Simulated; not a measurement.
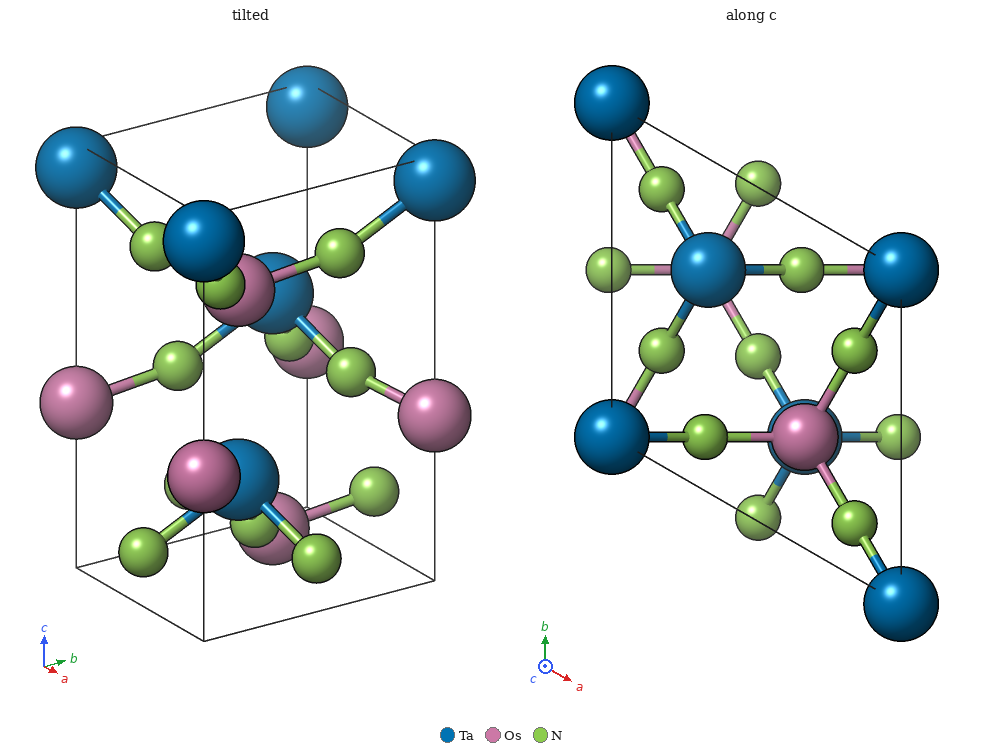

We look at a ball-and-stick model of the crystal slightly off an axis and along the c axis. The edges of the conventional unit cell are marked. Cell: a = 5.82 Å, b = 5.82 Å, c = 6.98 Å, α = 90.00°, β = 90.00°, γ = 120.00°.

The model was built from a structure type filled with these elements by a generator (whether the compound takes this form wasn't checked). Earlier steps of the study, as a rule a relaxation of our own, may have changed the cell and positions, so they can lie some per cent off the listed ones. A calculation with the program used it as input.

Question: Characterise what is shown.

Answer: The stoichiometry is TaOsN$_{3}$. It belongs to space group R3m (No. 160) and has a rhombohedral (trigonal R) lattice. The cell comprises 3 formula units: 3 Ta, 3 Os, 9 N. The coordination shell of Ta holds three N in a trigonal pyramidal arrangement at about 1.9 Å. Each Os has three N at about 1.8 Å. Each N atom is coordinated by one Os and one Ta (about 1.8 Å to Os, 1.9 Å to Ta). Not all metal-metal contacts are counted. The bonds build TaOsN3 layers parallel to (001).

Electronic-structure method: DFT PBE, scalar-relativistic, plane waves, PAW. Parameters: an energy cutoff of 420 eV, k-points about 0.13 Å⁻¹ apart, Gaussian smearing of 0.1 eV, no spin polarisation.

Question: What does the calculation say: metal or gapped?

Answer: A metal: bands cross the Fermi level.

Question: How are the electrons shared out in a Bader analysis?

Answer: Ta +2.14 e; Os +1.15 e; N -1.10 e.

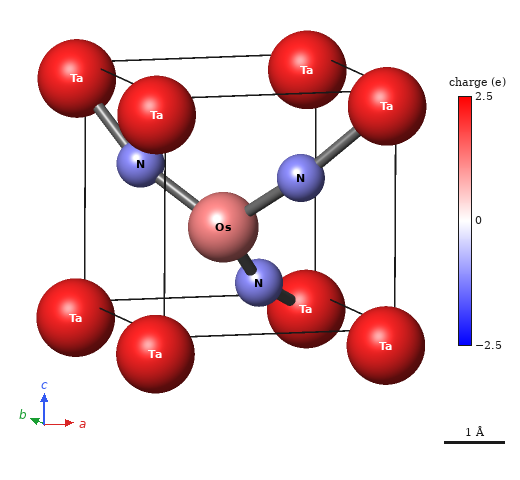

The atoms coloured by those charges. The run's cell of 5 atoms is drawn, so axes and origin can differ from the first picture.

Question: Is this an equilibrium geometry for the method given?

Answer: Yes. All forces vanish to within 0.01 eV/Å. The pressure is 0.0 GPa, close to zero.

Run time: the PBE single point behind this (5 atoms in its input) took 72 s of wall time on one thread of AMD EPYC 9R45 (Zen 5), with a peak memory of 0.8 GiB. The command was `dft run input.yaml --threads 1 --pin off --max-ram 2560MiB --backend cpu --events-out ev --progress --plain --runs-dir out`. The host was shared, so the time is rough. The program was a development build.
